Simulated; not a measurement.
# Run report: LuFe2B2, single-point calculation

The run: single-point calculation of LuFe2B2 (I4/mmm, 5 atoms in the cell). Method and program: DFT PBEsol, scalar-relativistic, plane waves, PAW, spin-polarised.

The structure was built on a prototype by a generator; it need not be a known phase. Figures and captions count atoms from 1; the log counts them from 0 in places.

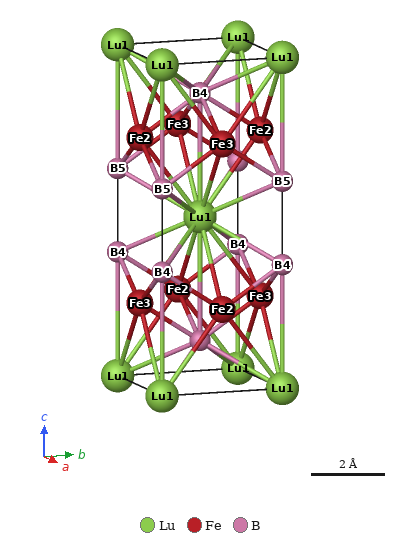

*The structure as given in the input (ball-and-stick view of the cell 2 times as large as that of the calculation, set on its symmetry axes, seen slightly off an axis; atoms are numbered from 1 in the order of the input). An atom can appear more than once, as a periodic image.*

## Key numbers

- outcome: converged
- space group (tolerance 0.01 Å): I4/mmm (139)
- electrons treated: 63
- free energy: −23817.0116 eV
- Fermi energy: 16.593 eV
- gap on the k-point mesh: none (metallic)
- net moment of the cell: 2.22 μB
- integrated absolute moment: 2.72 μB
- pressure: −10.99 GPa
- largest force (length of the vector): 0.176 eV/Å
- hardware: 8 threads of Arm Neoverse V1, 24 GiB of memory available, shared host
- wall time: 5 s (CPU time 35 s)
- peak memory: 0.6 GiB

The electronic state found may not be the lowest one. The cell is under a tension of 11.0 GPa at this level, so it is not at its equilibrium volume.

## The input
```yaml
crystal:
  lattice:
    - [-1.76324394, 1.76324394, 4.61760419]
    - [1.76324394, -1.76324394, 4.61760419]
    - [1.76324394, 1.76324394, -4.61760419]
  atoms:
    - { symbol: Lu, position: [0.0, 0.0, 0.0] }
    - { symbol: Fe, position: [0.75, 0.25, 0.5], spin: 2.5 }
    - { symbol: Fe, position: [0.25, 0.75, 0.5], spin: 2.5 }
    - { symbol: B, position: [0.374, 0.374, 0.0] }
    - { symbol: B, position: [0.626, 0.626, 0.0] }
basis:
  ecutwfc: 420
kpoints:
  mp_grid: { grid: [8, 8, 8] }
hamiltonian:
  xc: pbesol
scf:
  occupations: { method: gaussian, width: 0.1 }
  lower_state_search: "off"
output:
  forces: true
  stress: true
  eigenvalues: true
  populations: true
magnetization:
  spin_polarized: true
```

Launched with:
```bash
dft run input.yaml --threads 8 --pin off --max-ram 14336MiB --backend cpu --events-out ev --progress --plain --runs-dir out
```

## Output
```
basis.fft_grid_basis auto: the FFT boxes are laid along the combinations [[1, 0, 1], [0, 1, 1], [0, 0, 1]] of the cell's own vectors, 3.526, 3.526 and 5.248 Å long. The dense box has 24×24×36 points. Along the cell's own vectors, as sized, it would have 36×36×36, 2.25 times as many. Of the 16 symmetry operations that the crystal satisfies within crystal.symmetry.tolerance (time reversal apart; of a slab, those that keep its plane) the dense box along the cell's own vectors carries 16, and the one as laid loses 12 of those. basis.fft_grid_basis: typed keeps the cell's own vectors: state it where this run's energies or levels are differenced outside the engine with another run's, or held beside a run that keeps those vectors.
Lu: projections on atomic orbitals take those of the free atom [Kr 4d10] 4f14 5s2 5p6 5d1 6s2, of charge +0.00 (hamiltonian.pseudopotentials.projection_atoms); the dataset's partial waves leave at most 5.1e-5 of an orbital's norm unspanned inside its sphere
Engine: dft, aarch64-unknown-linux-gnu
Pseudopotentials: kind: paw
Pseudopotential: Lu, paw, valence charge 25, recommended cutoff 420 eV (normal), Lu.paw
Pseudopotential: Fe, paw, valence charge 16, recommended cutoff 420 eV (normal), Fe.paw
Pseudopotential: B, paw, valence charge 3, recommended cutoff 420 eV (normal), B.paw
Functional definition: PBEsol
  exchange = pbesol_x
  correlation = pbesol_c
Crystal: 5 atoms, lattice volume = 57.425 Å³
Basis set: ecut = 420 eV, 1135 PW (Γ), FFT grids on a1+a3, a2+a3, a3, exchange–correlation on 48×48×72 points (8 copies of the dense FFT grid, shifted against one another)
Bands: 41, of which v1, the nominal top of the filled ones, is band 32 counted from 1 (31 counted from 0)
Symmetry: 16 space group operations
Space group: I4/mmm (ITA 139), of the structure as read, at distance tolerance 3.9e-5 Å
Magnetic group: BNS 139.531 (UNI 1191), of the structure as read, at distance tolerance 3.9e-5 Å
k-points: 59 of 512
Non-local potential: Lu, projectors of the file, l = 0: 3, l = 1: 2, l = 2: 2, l = 3: 3
Non-local potential: Fe, projectors of the file, l = 0: 3, l = 1: 2, l = 2: 3, l = 3: 1
Non-local potential: B, projectors of the file, l = 0: 2, l = 1: 2, l = 2: 1
PAW form: soft (Blöchl's): semilocal exchange-correlation on the pseudo side does not see the compensation charge
PAW frozen core: Lu, regenerated for the run's functional, and the local potential with it (the file was generated under x = pbe(κ = 0.804, μ = 0.2195149727645171), c = pbe(β = 0.06672455060314922))
PAW frozen core: Fe, regenerated for the run's functional, and the local potential with it (the file was generated under x = pbe(κ = 0.804, μ = 0.2195149727645171), c = pbe(β = 0.06672455060314922))
PAW frozen core: B, regenerated for the run's functional, and the local potential with it (the file was generated under x = pbe(κ = 0.804, μ = 0.2195149727645171), c = pbe(β = 0.06672455060314922))
PAW one-centre angular grid: Lu, 590 points (default); XC on 64 Gauss nodes
PAW one-centre angular grid: Fe, 590 points (default); XC on 64 Gauss nodes
PAW one-centre angular grid: B, 110 points (default); XC on 64 Gauss nodes
Initial density: superposition of atomic densities (chi_scale 0.1, normalization cell, long waves kept (reshape's long-wave potential 0.00 eV rms))
Starting moments: Σ|m| = 5 μB on 2 of 5 sites
Initial wavefunctions: pseudopotential atomic-orbital guess
Functional: x = pbesol(κ = 0.804, μ = 0.12345679012345678), c = pbesol(β = 0.046)
SCF iter   1: F=—  HF=-23819.957211 eV  |F-HF|=—  |Δ(HF+E_count)|=         —  Δρ=1.61e-1 (↑1.61e-1 ↓7.86e-2)  dr2=2.76e1  dr2_m=1.27e0  M=3.362 μB ∫|m|=3.849 μB  β_m=0.30  ethr=3.10e-3  ⟨swp⟩=5.5  Hψ=21515  notcnv=0
preconditioner: auto → Kerker (q_TF=auto, 2.771 Å⁻¹)  [metal: Δε(μ)=0.007 eV  Ē_g=10.697 eV  σ=0.100 eV  W_gap=0.04  n_scr=24 (ndim 8)  ℏωp=32.9 eV  f_vac=0.000  D(μ)=1.99/eV (n_scr^D=10)]
spin=Collinear: Kerker preconditioning applied to the charge; magnetization (m = ρ↑ − ρ↓) channel mixes plain (no charge-response kernel on spin).
SCF iter   2: F=—  HF=-23817.301343 eV  |F-HF|=—  |Δ(HF+E_count)|=    2.66e0  Δρ=7.28e-2 (↑2.82e-2 ↓7.28e-2)  dr2=2.43e0  dr2_m=1.17e0  M=2.660 μB ∫|m|=3.311 μB  β_m=0.30  ethr=3.10e-3  ⟨swp⟩=4.2  Hψ=12179  notcnv=0  defer=412
SCF iter   3: F=—  HF=-23817.053348 eV  |F-HF|=—  |Δ(HF+E_count)|=   2.48e-1  Δρ=4.41e-2 (↑4.41e-2 ↓3.02e-2)  dr2=6.56e-1  dr2_m=6.05e-1  M=2.710 μB ∫|m|=3.346 μB  β_m=0.30  ethr=3.10e-3  ⟨swp⟩=3.1  Hψ=9874  notcnv=0  defer=402
SCF iter   4: F=—  HF=-23817.122073 eV  |F-HF|=—  |Δ(HF+E_count)|=   6.87e-2  Δρ=5.38e-2 (↑1.54e-2 ↓5.38e-2)  dr2=1.55e0  dr2_m=4.73e-1  M=2.482 μB ∫|m|=3.143 μB  β_m=0.30  ethr=1.04e-3  ⟨swp⟩=3.7  Hψ=9653  notcnv=0  defer=400
SCF iter   5: F=—  HF=-23816.974972 eV  |F-HF|=—  |Δ(HF+E_count)|=   1.47e-1  Δρ=2.53e-2 (↑1.75e-2 ↓2.53e-2)  dr2=1.10e-1  dr2_m=2.33e-1  M=2.525 μB ∫|m|=3.153 μB  β_m=1.00  ethr=1.04e-3  ⟨swp⟩=2.8  Hψ=7850  notcnv=0  defer=412
SCF iter   6: F=—  HF=-23816.968820 eV  |F-HF|=—  |Δ(HF+E_count)|=   6.15e-3  Δρ=2.68e-3 (↑2.68e-3 ↓2.24e-3)  dr2=2.51e-3  dr2_m=1.97e-3  M=2.477 μB ∫|m|=3.123 μB  β_m=0.30  ethr=1.75e-4  ⟨swp⟩=2.5  Hψ=8944  notcnv=0  defer=412
SCF iter   7: F=—  HF=-23816.983173 eV  |F-HF|=—  |Δ(HF+E_count)|=   1.44e-2  Δρ=5.06e-3 (↑5.06e-3 ↓1.97e-3)  dr2=9.95e-3  dr2_m=4.19e-3  M=2.455 μB ∫|m|=3.084 μB  β_m=0.30  ethr=3.98e-6  ⟨swp⟩=2.6  Hψ=9817  notcnv=0  defer=402
Mixer restart at iter 7: flushing history
spin-set hold released at iteration 7 (site moments contracting): the magnetisation degrees of freedom join the quasi-Newton model from the next iteration; the mixer history was flushed
SCF iter   8: F=—  HF=-23816.992407 eV  |F-HF|=—  |Δ(HF+E_count)|=   9.23e-3  Δρ=4.05e-3 (↑4.05e-3 ↓3.91e-3)  dr2=1.22e-3  dr2_m=8.05e-3  M=2.410 μB ∫|m|=3.031 μB  β_m=0.65  ethr=3.98e-6  ⟨swp⟩=2.1  Hψ=8654  notcnv=0  defer=402
SCF iter   9: F=—  HF=-23817.010491 eV  |F-HF|=—  |Δ(HF+E_count)|=   1.81e-2  Δρ=8.63e-3 (↑8.63e-3 ↓1.69e-3)  dr2=4.93e-2  dr2_m=6.94e-3  M=2.362 μB ∫|m|=2.943 μB  β_m=0.80  ethr=1.94e-6  ⟨swp⟩=2.9  Hψ=10194  notcnv=0  defer=402
SCF iter  10: F=—  HF=-23817.015040 eV  |F-HF|=—  |Δ(HF+E_count)|=   4.55e-3  Δρ=7.21e-3 (↑2.00e-3 ↓7.21e-3)  dr2=4.79e-2  dr2_m=3.92e-3  M=2.218 μB ∫|m|=2.751 μB  β_m=0.89  ethr=1.94e-6  ⟨swp⟩=3.0  Hψ=12295  notcnv=0  defer=393
SCF iter  11: F=—  HF=-23817.013731 eV  |F-HF|=—  |Δ(HF+E_count)|=   1.31e-3  Δρ=4.39e-3 (↑1.70e-3 ↓4.39e-3)  dr2=2.00e-2  dr2_m=1.09e-3  M=2.215 μB ∫|m|=2.732 μB  β_m=0.61  ethr=1.94e-6  ⟨swp⟩=3.0  Hψ=9269  notcnv=0  defer=388
SCF iter  12: F=—  HF=-23817.011824 eV  |F-HF|=—  |Δ(HF+E_count)|=   1.91e-3  Δρ=1.39e-3 (↑4.91e-4 ↓1.39e-3)  dr2=2.14e-3  dr2_m=1.28e-4  M=2.218 μB ∫|m|=2.728 μB  β_m=0.50  ethr=1.94e-6  ⟨swp⟩=2.9  Hψ=9030  notcnv=0  defer=387
SCF iter  13: F=—  HF=-23817.011618 eV  |F-HF|=—  |Δ(HF+E_count)|=   2.06e-4  Δρ=9.94e-5 (↑6.53e-5 ↓9.94e-5)  dr2=1.45e-5  dr2_m=1.83e-6  M=2.218 μB ∫|m|=2.723 μB  β_m=0.64  ethr=1.94e-6  ⟨swp⟩=2.1  Hψ=6589  notcnv=0  defer=387
SCF iter  14: F=—  HF=-23817.011619 eV  |F-HF|=—  |Δ(HF+E_count)|=   1.42e-6  Δρ=3.88e-5 (↑3.47e-5 ↓3.88e-5)  dr2=2.90e-6  dr2_m=2.08e-7  M=2.218 μB ∫|m|=2.722 μB  β_m=0.76  ethr=2.30e-8  ⟨swp⟩=2.4  Hψ=8443  notcnv=0  defer=387
SCF iter  15: F=—  HF=-23817.011619 eV  |F-HF|=—  |Δ(HF+E_count)|=   2.20e-8  Δρ=1.64e-5 (↑1.10e-5 ↓1.64e-5)  dr2=7.02e-7  dr2_m=1.64e-8  M=2.218 μB ∫|m|=2.721 μB  β_m=0.88  ethr=4.60e-9  ⟨swp⟩=2.1  Hψ=8002  notcnv=0  defer=387
SCF iter  16: F=—  HF=-23817.011619 eV  |F-HF|=—  |Δ(HF+E_count)|=   1.17e-7  Δρ=8.75e-6 (↑7.97e-6 ↓8.75e-6)  dr2=2.03e-7  dr2_m=2.06e-10  M=2.218 μB ∫|m|=2.721 μB  β_m=0.89  ethr=1.11e-9  ⟨swp⟩=2.0  Hψ=7696  notcnv=0  defer=387
SCF iter  17: F=-23817.011619 eV  HF=-23817.011619 eV  |F-HF|=1.22e-8  |Δ(HF+E_count)|=   9.39e-9  Δρ=2.37e-6 (↑2.37e-6 ↓2.26e-6)  dr2=1.34e-8  dr2_m=1.02e-10  M=2.218 μB ∫|m|=2.721 μB  ethr=1.59e-10  ⟨swp⟩=12.7  Hψ=26656  notcnv=0
SCF 1 converged in 17 iterations: F = -23817.011619 eV  dr2 = 1.34e-8
  greatest PAW one-centre occupation: 1.000 electrons in one spin orbital (limit 2), on the Fe atom at site 2 (counted from 0), in its partial waves of l = 0
```

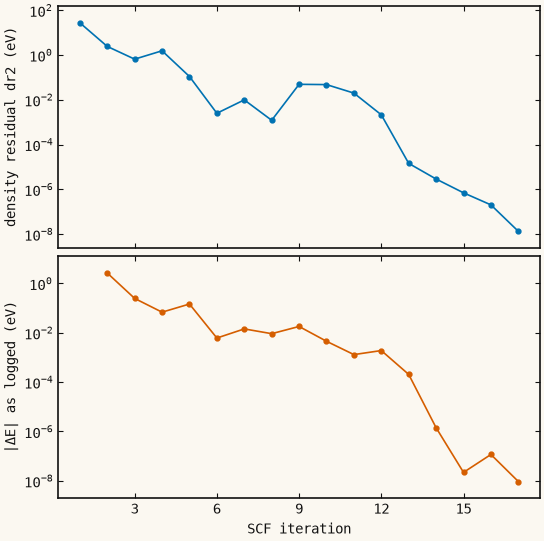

*Convergence of the self-consistent field: density residual dr2 and size of the energy change against the SCF iteration.*

The residual falls unevenly and jumps up by a factor of two or more 3 times on the way down.

```
SCF converged after 17 iterations
Magnetization: 2.2179 μB (32.6089 up, 30.3911 down)
Absolute magnetization: 2.7236 μB (∫|ρ↑−ρ↓|, with the PAW one-centre terms)
Spin contamination: 0.0816 ħ² per cell (⟨S²⟩ above its minimum at these occupations)
Per-site moments (μB) at R_I (Å): [(-0.0202993419916587, 1.135095350273646), (1.14818062389804, 0.8672741615469137), (1.1481806238980403, 0.8672741615469137), (-0.06974824516858992, 0.867274161546914), (-0.06974824516858995, 0.8672741615469137)]
Free energy (F): -23817.011619 eV
Harris-Foulkes:  -23817.011619 eV  (|F-HF|=1.22e-8)
Internal energy: -23816.991129 eV  (E = F + TS)
E sigma→0 (E₀):  -23817.001374 eV
Entropy (-TS):   -0.020491 eV (-4.098 meV/atom)
Fermi energy:    16.592953 eV
--- Per-component energies (eV) ---
  E_band       = -336.910091
  E_kinetic    = 1222.991976
  E_local      = -11097.784685  (includes V_loc(G=0)·N_el)
  E_nonlocal   = 1032.349363
  E_hartree    = 4694.498786
  E_xc         = -518.471627
  E_vxc        = -641.666282  (∫ρ·V_xc dr)
  E_paw        = -10069.843630  (= ΣΔE_a)
  E_vpaw       = -241.793384  (= ΣTr[D̂ρ^β])
  E_aug_tail   = 0.001486  (compensation charges beyond the density's cutoff)
  E_ewald      = -9082.312790
  E_core_change = 1.579993  (= ΣΔE_core)
  E_smearing   = -0.020491  (= −TS)
  E_closure    = -0.000000  (closes the sum)
  Σ components = -23817.011619   (vs F -23817.011619, Δ=0.00e0)
--- Forces (eV/Å), atoms counted from 1 ---
  atom   1  Lu     0.00000000     0.00000000     0.00000000
  atom   2  Fe    -0.00000000     0.00000000     0.00000000
  atom   3  Fe    -0.00000000     0.00000000     0.00000000
  atom   4  B      0.00000000    -0.00000000    -0.17628084
  atom   5  B     -0.00000000    -0.00000000     0.17628084
  max |Σ_I F_I| component: 3.64e-17 eV/Å
--- Stress (GPa, compression-positive) ---
      -12.350165       0.000000       0.000000
        0.000000     -12.350165       0.000000
        0.000000      -0.000000      -8.269126
  P = ⅓ Tr σ = -10.9898 GPa (-109.898 kbar)
--- Band table (eV; the first three rows and the last of 118) ---
  k-point 0 ↑: bands = ["-70.7377", "-70.6785", "-38.6141", "-37.0857", "-37.0857", "-36.8590", "-36.8590", "-36.7783", "-36.7222", "-9.3514", "-9.2796", "-9.2796", "6.1956", "10.1381", "10.9977", "12.3853", "12.3853", "12.4887", "12.5346", "12.5346", "12.5711", "12.6013", "13.1823", "13.1823", "13.2765", "14.1700", "15.0584", "15.0584", "15.6580", "15.9260", "16.0833", "16.3975", "16.3975", "16.9012", "17.2703", "20.4206", "20.4206", "21.9699", "22.1473", "23.8250", "23.9482"]
  k-point 1 ↑: bands = ["-70.7333", "-70.6828", "-38.6118", "-37.0905", "-37.0495", "-36.8972", "-36.8557", "-36.7741", "-36.7262", "-9.3438", "-9.3171", "-9.3111", "6.6012", "10.2087", "11.3638", "12.2762", "12.4417", "12.4856", "12.5388", "12.5388", "12.5514", "12.6071", "12.8533", "13.2665", "13.5087", "13.8712", "14.5089", "15.3951", "15.4763", "15.8729", "15.9129", "15.9782", "16.4239", "16.8838", "17.6623", "18.8259", "20.9924", "22.2226", "22.7266", "22.8823", "24.5929"]
  k-point 2 ↑: bands = ["-70.7227", "-70.6931", "-38.6065", "-37.1020", "-36.9888", "-36.9615", "-36.8476", "-36.7640", "-36.7360", "-9.3999", "-9.3866", "-9.3257", "7.6552", "10.3856", "11.5972", "12.3324", "12.4560", "12.5150", "12.5160", "12.5484", "12.5687", "12.6174", "12.7236", "13.1662", "13.5870", "13.7539", "13.8348", "15.1444", "15.4539", "15.4567", "15.6139", "15.6484", "16.2587", "16.8447", "17.8931", "17.9163", "22.2056", "22.3587", "22.4689", "23.1550", "23.6260"]
  k-point 58 ↓: bands = ["-69.3678", "-69.3062", "-38.6256", "-35.7111", "-35.7111", "-35.5240", "-35.4709", "-35.4709", "-35.4670", "-9.3878", "-9.2949", "-9.2949", "7.8146", "7.9081", "11.9050", "12.4857", "12.4910", "12.4910", "12.5272", "12.5493", "12.5674", "12.5674", "13.4913", "13.4913", "14.0620", "14.6046", "15.0134", "15.4770", "15.4770", "17.3240", "17.7284", "17.8454", "17.8454", "18.2336", "19.0862", "21.4150", "21.4150", "21.7586", "22.0366", "23.2128", "23.7292"]
--- Löwdin populations: 5 sites ---
  site symbol       q [e]    m [muB]
     0     Lu     24.6113    -0.0395
     1     Fe     15.4107     1.2443
     2     Fe     15.4107     1.2443
     3      B      3.6508    -0.1158
     4      B      3.6508    -0.1158
  spilling = 0.004217 (of n_electrons = 63.000000)
```

## File populations.tsv
```
# site	symbol	l	j	q_up	q_dn
# orbitals = lowdin
# n_electrons = 63.000000
# spilling = 0.004217
# projection_atom_Lu: [Kr 4d10] 4f14 5s2 5p6 5d1 6s2
0	Lu	0_5S	-	0.988397	0.988529
0	Lu	0_6S	-	0.226538	0.231886
0	Lu	1_5P	-	2.990251	2.990951
0	Lu	2_5D	-	1.090587	1.125122
0	Lu	3_4F	-	6.990125	6.988916
1	Fe	0_3S	-	0.979618	0.980227
1	Fe	0_4S	-	0.254611	0.245430
1	Fe	1_3P	-	2.993437	2.993326
1	Fe	2_3D	-	4.099802	2.864224
2	Fe	0_3S	-	0.979618	0.980227
2	Fe	0_4S	-	0.254611	0.245430
2	Fe	1_3P	-	2.993437	2.993326
2	Fe	2_3D	-	4.099802	2.864224
3	B	0_2S	-	0.514974	0.520142
3	B	1_2P	-	1.252536	1.363189
4	B	0_2S	-	0.514974	0.520142
4	B	1_2P	-	1.252536	1.363189
```

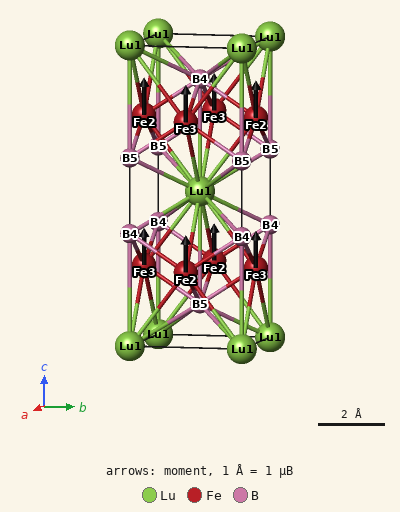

*Magnetic moments of the sites as black arrows (ball-and-stick view of the cell 2 times as large as that of the calculation, set on its symmetry axes, seen slightly off an axis; atoms are numbered from 1 in the order of the input); small moments hardly show. The run is collinear, so the axis drawn is arbitrary.*

Site moments: Fe2, Fe3 (1.15 μB); B4, B5 (−0.07 μB). They are counted near the atoms and needn't add up to the moment of the cell.

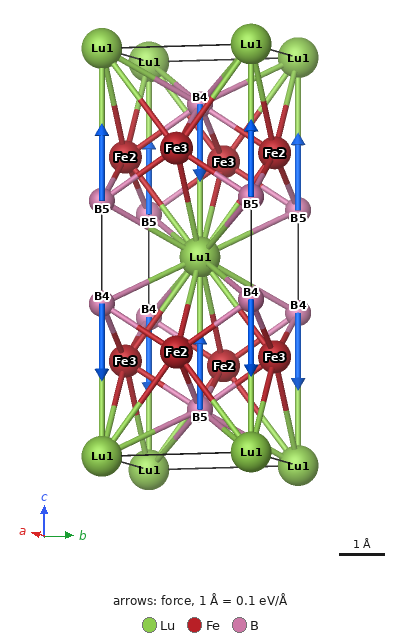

*Forces on the atoms as blue arrows (ball-and-stick view of the cell 2 times as large as that of the calculation, set on its symmetry axes, seen at an oblique angle; atoms are numbered from 1 in the order of the input).*

The largest act on B4, B5 (0.18 eV/Å). The geometry is not a stationary point of this energy.
